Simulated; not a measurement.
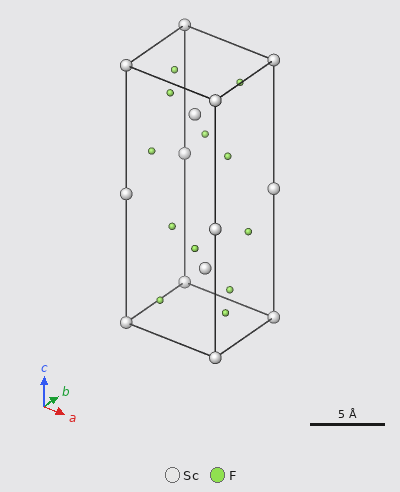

*The structure as given in the input (ball-and-stick view of the cell of the calculation, seen slightly off an axis).*

## ScF3: single-point calculation

- system: ScF3 (P-31c, 16 atoms in the cell)
- method: DFT, PBE, plane waves, PAW, no spin polarisation

The structure was made by a generator, so it may or may not be a known phase. Some settings of this run were made unusual or wrong on purpose.

Input file:
```yaml
crystal:
  lattice:
    - [10.10050198, 0.0, 0.0]
    - [-5.05025099, 8.7472913, 0.0]
    - [0.0, 0.0, 18.30204177]
  atoms:
    - { symbol: Sc, position: [0.0, 0.0, 0.5] }
    - { symbol: Sc, position: [0.0, 0.0, 0.0] }
    - { symbol: Sc, position: [0.6666666667, 0.3333333333, 0.25] }
    - { symbol: Sc, position: [0.3333333333, 0.6666666667, 0.75] }
    - { symbol: F, position: [0.9352257976, 0.6630131093, 0.3773217544] }
    - { symbol: F, position: [0.7277873117, 0.0647742024, 0.3773217544] }
    - { symbol: F, position: [0.3369868907, 0.2722126883, 0.3773217544] }
    - { symbol: F, position: [0.6630131093, 0.7277873117, 0.6226782456] }
    - { symbol: F, position: [0.2722126883, 0.9352257976, 0.6226782456] }
    - { symbol: F, position: [0.0647742024, 0.3369868907, 0.6226782456] }
    - { symbol: F, position: [0.7277873117, 0.6630131093, 0.1226782456] }
    - { symbol: F, position: [0.9352257976, 0.2722126883, 0.1226782456] }
    - { symbol: F, position: [0.3369868907, 0.0647742024, 0.1226782456] }
    - { symbol: F, position: [0.6630131093, 0.9352257976, 0.8773217544] }
    - { symbol: F, position: [0.0647742024, 0.7277873117, 0.8773217544] }
    - { symbol: F, position: [0.2722126883, 0.3369868907, 0.8773217544] }
basis:
  ecutwfc: 420
kpoints:
  mp_grid: { grid: [6, 6, 4] }
hamiltonian:
  xc: pbe
scf:
  occupations: { method: gaussian, width: 0.02 }
  max_iter: 75
output:
  forces: true
  eigenvalues: true
  stress: true
```

Command:
```bash
dft run input.yaml --threads 4 --pin off --max-ram 8192MiB --backend cpu --events-out ev --progress --plain --runs-dir out
```

Output:
```
Engine: dft, aarch64-unknown-linux-gnu
Pseudopotentials: kind: paw
Pseudopotential: Sc, paw, valence charge 11, recommended cutoff 420 eV (normal), Sc.paw
Pseudopotential: F, paw, valence charge 7, recommended cutoff 420 eV (normal), F.paw
Functional definition: PBE
  parameter kappa = 0.804
  parameter beta = 0.06672455060314922
  exchange = pbe_x(kappa = kappa, mu = beta*pi^2/3)
  correlation = pbe_c(beta = beta)
Crystal: 16 atoms, lattice volume = 1617.023 Å³
Basis set: ecut = 420 eV, 31549 PW (Γ), exchange–correlation on 144×144×250 points (8 copies of the dense FFT grid, shifted against one another)
Bands: 80, of which v1, the nominal top of the filled ones, is band 64 counted from 1 (63 counted from 0)
Symmetry: 12 space group operations
Space group: P-31c (ITA 163), of the structure as read, at distance tolerance 1.2e-4 Å
k-points: 24 of 144
Non-local potential: Sc, projectors of the file, l = 0: 3, l = 1: 2, l = 2: 3, l = 3: 1
Non-local potential: F, projectors of the file, l = 0: 2, l = 1: 2, l = 2: 1
PAW form: soft (Blöchl's): semilocal exchange-correlation on the pseudo side does not see the compensation charge
PAW one-centre angular grid: Sc, 590 points (default); XC on 64 Gauss nodes
PAW one-centre angular grid: F, 110 points (default); XC on 64 Gauss nodes
Initial density: superposition of atomic densities (neutral atoms: chi_scale 0, normalization atom), corrected by the library's trained network
Initial wavefunctions: pseudopotential atomic-orbital guess
Functional: x = pbe(κ = 0.804, μ = 0.2195149727645171), c = pbe(β = 0.06672455060314922)
SCF iter   1: F=—  HF=-18206.688323 eV  |F-HF|=—  |Δ(HF+E_count)|=         —  Δρ=4.61e-3  dr2=7.05e-1  ethr=1.77e-3  ⟨swp⟩=5.9  Hψ=6538  notcnv=0
preconditioner: auto → Resta (q_TF=auto, 1.788 Å⁻¹)  ε∞=416.7  [insulator: Δε(μ)=0.161 eV  Ē_g=0.384 eV  σ=0.020 eV  W_gap=1.00  n_scr=148 (ndim 8)  ℏωp=7.8 eV  f_vac=0.669  D(μ)=0.00/eV (n_scr^D=0)  ε∞_Penn≈416.7  vacuum switching on, ρ_ref=1.1e-5 e/Å³]
SCF iter   2: F=—  HF=-18206.946340 eV  |F-HF|=—  |Δ(HF+E_count)|=   2.58e-1  Δρ=1.46e-2  dr2=9.85e0  ethr=5.51e-4  ⟨swp⟩=3.7  Hψ=3584  notcnv=0  defer=48  recentre
SCF iter   3: F=—  HF=-18206.726227 eV  |F-HF|=—  |Δ(HF+E_count)|=   2.20e-1  Δρ=7.54e-3  dr2=2.75e0  ethr=5.51e-4  ⟨swp⟩=5.0  Hψ=6123  notcnv=0
SCF iter   4: F=—  HF=-18206.694380 eV  |F-HF|=—  |Δ(HF+E_count)|=   3.18e-2  Δρ=3.62e-3  dr2=4.95e-1  ethr=5.51e-4  ⟨swp⟩=5.7  Hψ=6422  notcnv=0
SCF iter   5: F=—  HF=-18206.700002 eV  |F-HF|=—  |Δ(HF+E_count)|=   5.62e-3  Δρ=1.84e-3  dr2=2.16e-1  ethr=3.87e-4  ⟨swp⟩=1.9  Hψ=2162  notcnv=0
SCF iter   6: F=—  HF=-18206.731525 eV  |F-HF|=—  |Δ(HF+E_count)|=   3.15e-2  Δρ=6.64e-3  dr2=1.35e0  ethr=1.69e-4  ⟨swp⟩=4.0  Hψ=4063  notcnv=0  recentre
SCF iter   7: F=—  HF=-18206.780565 eV  |F-HF|=—  |Δ(HF+E_count)|=   4.90e-2  Δρ=8.48e-3  dr2=2.99e0  ethr=1.69e-4  ⟨swp⟩=5.5  Hψ=5736  notcnv=0
SCF iter   8: F=—  HF=-18206.773307 eV  |F-HF|=—  |Δ(HF+E_count)|=   7.26e-3  Δρ=7.12e-3  dr2=2.11e0  ethr=1.69e-4  ⟨swp⟩=1.3  Hψ=1992  notcnv=0
SCF iter   9: F=—  HF=-18206.766789 eV  |F-HF|=—  |Δ(HF+E_count)|=   6.52e-3  Δρ=1.81e-3  dr2=1.08e-1  ethr=1.69e-4  ⟨swp⟩=6.1  Hψ=6504  notcnv=0
SCF iter  10: F=—  HF=-18206.770555 eV  |F-HF|=—  |Δ(HF+E_count)|=   3.77e-3  Δρ=1.47e-3  dr2=5.53e-2  ethr=8.42e-5  ⟨swp⟩=2.0  Hψ=2133  notcnv=0  defer=1
SCF iter  11: F=—  HF=-18206.832171 eV  |F-HF|=—  |Δ(HF+E_count)|=   6.16e-2  Δρ=4.06e-3  dr2=6.02e-1  ethr=4.32e-5  ⟨swp⟩=5.2  Hψ=4399  notcnv=0  recentre
SCF iter  12: F=—  HF=-18206.831631 eV  |F-HF|=—  |Δ(HF+E_count)|=   5.40e-4  Δρ=1.71e-3  dr2=1.02e-1  ethr=4.32e-5  ⟨swp⟩=4.2  Hψ=3262  notcnv=0
SCF iter  13: F=—  HF=-18206.838832 eV  |F-HF|=—  |Δ(HF+E_count)|=   7.20e-3  Δρ=9.02e-4  dr2=2.94e-2  ethr=4.32e-5  ⟨swp⟩=4.0  Hψ=3061  notcnv=0  defer=2
SCF iter  14: F=—  HF=-18206.843840 eV  |F-HF|=—  |Δ(HF+E_count)|=   5.01e-3  Δρ=1.30e-3  dr2=5.71e-2  ethr=2.29e-5  ⟨swp⟩=3.9  Hψ=2557  notcnv=0  defer=6
SCF iter  15: F=—  HF=-18206.844922 eV  |F-HF|=—  |Δ(HF+E_count)|=   1.08e-3  Δρ=9.18e-4  dr2=2.86e-2  ethr=2.29e-5  ⟨swp⟩=1.5  Hψ=2069  notcnv=0  defer=1
SCF iter  16: F=—  HF=-18206.846103 eV  |F-HF|=—  |Δ(HF+E_count)|=   1.18e-3  Δρ=1.25e-4  dr2=7.53e-4  ethr=2.24e-5  ⟨swp⟩=1.1  Hψ=1923  notcnv=0
SCF iter  17: F=—  HF=-18206.847003 eV  |F-HF|=—  |Δ(HF+E_count)|=   8.99e-4  Δρ=2.33e-4  dr2=2.57e-3  ethr=5.88e-7  ⟨swp⟩=1.9  Hψ=2026  notcnv=0
SCF iter  18: F=—  HF=-18206.847353 eV  |F-HF|=—  |Δ(HF+E_count)|=   3.50e-4  Δρ=5.54e-5  dr2=1.36e-4  ethr=5.88e-7  ⟨swp⟩=1.7  Hψ=1948  notcnv=0
SCF iter  19: F=—  HF=-18206.847773 eV  |F-HF|=—  |Δ(HF+E_count)|=   4.20e-4  Δρ=4.64e-5  dr2=7.48e-5  ethr=1.07e-7  ⟨swp⟩=1.2  Hψ=1966  notcnv=0
SCF iter  20: F=—  HF=-18206.847535 eV  |F-HF|=—  |Δ(HF+E_count)|=   2.38e-4  Δρ=2.79e-5  dr2=2.85e-5  ethr=5.84e-8  ⟨swp⟩=1.0  Hψ=1937  notcnv=0
SCF iter  21: F=—  HF=-18206.847777 eV  |F-HF|=—  |Δ(HF+E_count)|=   2.41e-4  Δρ=4.10e-5  dr2=5.95e-5  ethr=2.22e-8  ⟨swp⟩=2.0  Hψ=2541  notcnv=0
SCF iter  22: F=—  HF=-18206.847826 eV  |F-HF|=—  |Δ(HF+E_count)|=   4.93e-5  Δρ=1.66e-5  dr2=1.44e-5  ethr=2.22e-8  ⟨swp⟩=1.0  Hψ=1920  notcnv=0
SCF iter  23: F=—  HF=-18206.847851 eV  |F-HF|=—  |Δ(HF+E_count)|=   2.55e-5  Δρ=1.08e-5  dr2=6.26e-6  ethr=1.12e-8  ⟨swp⟩=1.0  Hψ=1920  notcnv=0
SCF iter  24: F=—  HF=-18206.847858 eV  |F-HF|=—  |Δ(HF+E_count)|=   6.41e-6  Δρ=4.54e-6  dr2=1.15e-6  ethr=4.89e-9  ⟨swp⟩=1.0  Hψ=1920  notcnv=0
SCF iter  25: F=—  HF=-18206.847858 eV  |F-HF|=—  |Δ(HF+E_count)|=   3.34e-7  Δρ=3.35e-6  dr2=5.02e-7  ethr=8.95e-10  ⟨swp⟩=1.1  Hψ=1931  notcnv=0
SCF iter  26: F=-18206.847858 eV  HF=-18206.847858 eV  |F-HF|=8.32e-8  |Δ(HF+E_count)|=   2.41e-8  Δρ=1.15e-6  dr2=4.18e-8  ethr=7.81e-11  ⟨swp⟩=7.0  Hψ=7768  notcnv=0
the search or the solves at the SCF's close seem to have found levels that the self-consistency loop had missed (the run counts 2). By its estimate they hold under 1e-12 electrons; where the run keeps them, the occupations were computed again with them
SCF 1 converged in 26 iterations: F = -18206.847858 eV  dr2 = 4.18e-8
  greatest PAW one-centre occupation: 0.997 electrons in one spin orbital (limit 2), on the Sc atom at site 1 (counted from 0), in its partial waves of l = 0
```

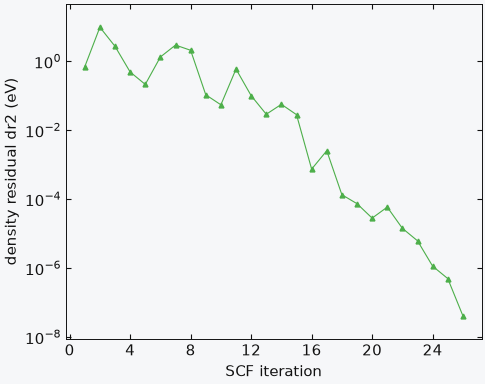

*Convergence of the self-consistent field: density residual dr2 against the SCF iteration.*

The residual falls unevenly and jumps up by a factor of two or more 6 times on the way down.

```
SCF converged after 26 iterations
Free energy (F): -18206.847858 eV
Harris-Foulkes:  -18206.847858 eV  (|F-HF|=8.32e-8)
Internal energy: -18206.847858 eV  (E = F + TS)
E sigma→0 (E₀):  -18206.847858 eV
Entropy (-TS):   -0.000000 eV (-0.000 meV/atom)
Fermi energy:    -5.663519 eV
--- Per-component energies (eV) ---
  E_band       = -2352.419799
  E_kinetic    = 3435.552219
  E_local      = -18509.553579  (includes V_loc(G=0)·N_el)
  E_nonlocal   = 1225.839978
  E_hartree    = 7217.245085
  E_xc         = -1339.294240
  E_vxc        = -1694.369417  (∫ρ·V_xc dr)
  E_paw        = -6217.554542  (= ΣΔE_a)
  E_vpaw       = -1244.406891  (= ΣTr[D̂ρ^β])
  E_aug_tail   = 0.024280  (compensation charges beyond the density's cutoff)
  E_ewald      = -4019.107059
  E_smearing   = -0.000000  (= −TS)
  E_closure    = -0.000000  (closes the sum)
  Σ components = -18206.847858   (vs F -18206.847858, Δ=0.00e0)
--- Forces (eV/Å), atoms counted from 1 ---
  atom   1  Sc     0.00000000     0.00000000    -0.00000000
  atom   2  Sc     0.00000000     0.00000000     0.00000000
  atom   3  Sc     0.00000000    -0.00000000    -0.00000000
  atom   4  Sc     0.00000000     0.00000000     0.00000000
  atom   5  F     -0.42122016     0.01892446    -0.02471327
  atom   6  F      0.22699914     0.35532513    -0.02471327
  atom   7  F      0.19422102    -0.37424959    -0.02471327
  atom   8  F     -0.19422102     0.37424959     0.02471327
  atom   9  F     -0.22699914    -0.35532513     0.02471327
  atom  10  F      0.42122016    -0.01892446     0.02471327
  atom  11  F      0.42122016     0.01892446     0.02471327
  atom  12  F     -0.19422102    -0.37424959     0.02471327
  atom  13  F     -0.22699914     0.35532513     0.02471327
  atom  14  F      0.22699914    -0.35532513    -0.02471327
  atom  15  F      0.19422102     0.37424959    -0.02471327
  atom  16  F     -0.42122016    -0.01892446    -0.02471327
  max |Σ_I F_I| component: 1.67e-16 eV/Å
--- Stress (GPa, compression-positive) ---
       -2.367317       0.000000      -0.000000
        0.000000      -2.367317       0.000000
       -0.000000       0.000000      -2.587123
  P = ⅓ Tr σ = -2.4406 GPa (-24.406 kbar)
--- Band table (eV; the first three rows and the last of 24) ---
  k-point 0: bands = ["-57.9759", "-57.9759", "-57.9759", "-57.9759", "-36.5430", "-36.5430", "-36.5430", "-36.5430", "-36.5410", "-36.5410", "-36.5410", "-36.5410", "-36.5086", "-36.5086", "-36.5071", "-36.5071", "-24.3952", "-24.3950", "-24.3949", "-24.3947", "-24.3947", "-24.3947", "-24.3947", "-24.3947", "-24.3945", "-24.3945", "-24.3945", "-24.3945", "-6.2822", "-6.2065", "-6.2049", "-6.2017", "-6.2017", "-6.1652", "-6.1652", "-6.1625", "-6.1625", "-6.1171", "-6.1171", "-6.1151", "-5.8661", "-5.8661", "-5.8500", "-5.8500", "-5.8357", "-5.8357", "-5.8269", "-5.8163", "-5.8161", "-5.8161", "-5.8101", "-5.8086", "-5.8060", "-5.7873", "-5.7796", "-5.7541", "-5.7541", "-5.7509", "-5.7509", "-5.7483", "-5.7421", "-5.7421", "-5.7389", "-5.7389", "-5.5952", "-5.5952", "-5.5689", "-5.5689", "-5.5662", "-5.5662", "-5.5591", "-5.5591", "-5.5579", "-5.5434", "-5.5434", "-5.5381", "-5.5331", "-5.5179", "-5.5055", "-5.5055"]
  k-point 1: bands = ["-57.9759", "-57.9759", "-57.9759", "-57.9759", "-36.5430", "-36.5430", "-36.5430", "-36.5430", "-36.5410", "-36.5410", "-36.5410", "-36.5410", "-36.5086", "-36.5086", "-36.5071", "-36.5071", "-24.3952", "-24.3951", "-24.3949", "-24.3947", "-24.3947", "-24.3947", "-24.3947", "-24.3947", "-24.3945", "-24.3945", "-24.3945", "-24.3945", "-6.2768", "-6.2363", "-6.1990", "-6.1990", "-6.1792", "-6.1792", "-6.1732", "-6.1473", "-6.1473", "-6.1228", "-6.1212", "-6.1212", "-5.8646", "-5.8646", "-5.8542", "-5.8542", "-5.8311", "-5.8311", "-5.8254", "-5.8182", "-5.8182", "-5.8180", "-5.8087", "-5.8081", "-5.8061", "-5.7951", "-5.7706", "-5.7536", "-5.7536", "-5.7513", "-5.7513", "-5.7513", "-5.7418", "-5.7418", "-5.7395", "-5.7395", "-5.5921", "-5.5921", "-5.5751", "-5.5751", "-5.5615", "-5.5615", "-5.5560", "-5.5545", "-5.5545", "-5.5448", "-5.5448", "-5.5437", "-5.5281", "-5.5280", "-5.5280", "-5.5191"]
  k-point 2: bands = ["-57.9759", "-57.9759", "-57.9759", "-57.9759", "-36.5430", "-36.5430", "-36.5430", "-36.5430", "-36.5410", "-36.5410", "-36.5410", "-36.5410", "-36.5086", "-36.5086", "-36.5071", "-36.5071", "-24.3951", "-24.3951", "-24.3948", "-24.3948", "-24.3947", "-24.3947", "-24.3947", "-24.3947", "-24.3945", "-24.3945", "-24.3945", "-24.3945", "-6.2610", "-6.2610", "-6.1913", "-6.1913", "-6.1913", "-6.1913", "-6.1437", "-6.1437", "-6.1321", "-6.1321", "-6.1321", "-6.1321", "-5.8603", "-5.8603", "-5.8603", "-5.8603", "-5.8237", "-5.8237", "-5.8237", "-5.8237", "-5.8218", "-5.8218", "-5.8073", "-5.8073", "-5.8031", "-5.8031", "-5.7596", "-5.7596", "-5.7523", "-5.7523", "-5.7523", "-5.7523", "-5.7408", "-5.7408", "-5.7408", "-5.7408", "-5.5843", "-5.5843", "-5.5843", "-5.5843", "-5.5508", "-5.5508", "-5.5496", "-5.5496", "-5.5496", "-5.5496", "-5.5476", "-5.5476", "-5.5476", "-5.5476", "-5.5226", "-5.5226"]
  k-point 23: bands = ["-57.9759", "-57.9759", "-57.9759", "-57.9759", "-36.5430", "-36.5430", "-36.5430", "-36.5430", "-36.5410", "-36.5410", "-36.5410", "-36.5410", "-36.5086", "-36.5086", "-36.5071", "-36.5071", "-24.3949", "-24.3949", "-24.3949", "-24.3948", "-24.3947", "-24.3947", "-24.3947", "-24.3947", "-24.3947", "-24.3946", "-24.3945", "-24.3945", "-6.2407", "-6.2330", "-6.2330", "-6.2096", "-6.1762", "-6.1762", "-6.1637", "-6.1637", "-6.1570", "-6.1154", "-6.1154", "-6.1145", "-5.8540", "-5.8540", "-5.8514", "-5.8514", "-5.8425", "-5.8393", "-5.8251", "-5.8194", "-5.8187", "-5.8187", "-5.8169", "-5.8169", "-5.7805", "-5.7805", "-5.7761", "-5.7709", "-5.7550", "-5.7550", "-5.7534", "-5.7489", "-5.7489", "-5.7459", "-5.7427", "-5.7427", "-5.5747", "-5.5747", "-5.5724", "-5.5724", "-5.5684", "-5.5684", "-5.5601", "-5.5601", "-5.5431", "-5.5431", "-5.5364", "-5.5359", "-5.5298", "-5.5298", "-5.5157", "-5.5047"]
```

Outcome:

```csv
quantity,value
outcome,converged
space group (tolerance 0.01 Å),P-31c (163)
electrons treated,128
free energy,−18206.8479 eV
Fermi energy,−5.664 eV
gap on the k-point mesh,0.14 eV
pressure,−2.44 GPa
largest force (length of the vector),0.422 eV/Å
hardware,"4 threads of Arm Neoverse V1, 24 GiB of memory available, shared host"
wall time,1.8 min (CPU time 7.2 min)
peak memory,4.2 GiB
```

This input holds a deliberate fault: a lattice typed in bohr (`crystal.lattice`). Numbers in bohr are read as ångström, so the cell is 1.89 times too large and the atoms hardly bond. The run converged all the same; its numbers are those of the faulty input and shouldn't be used.
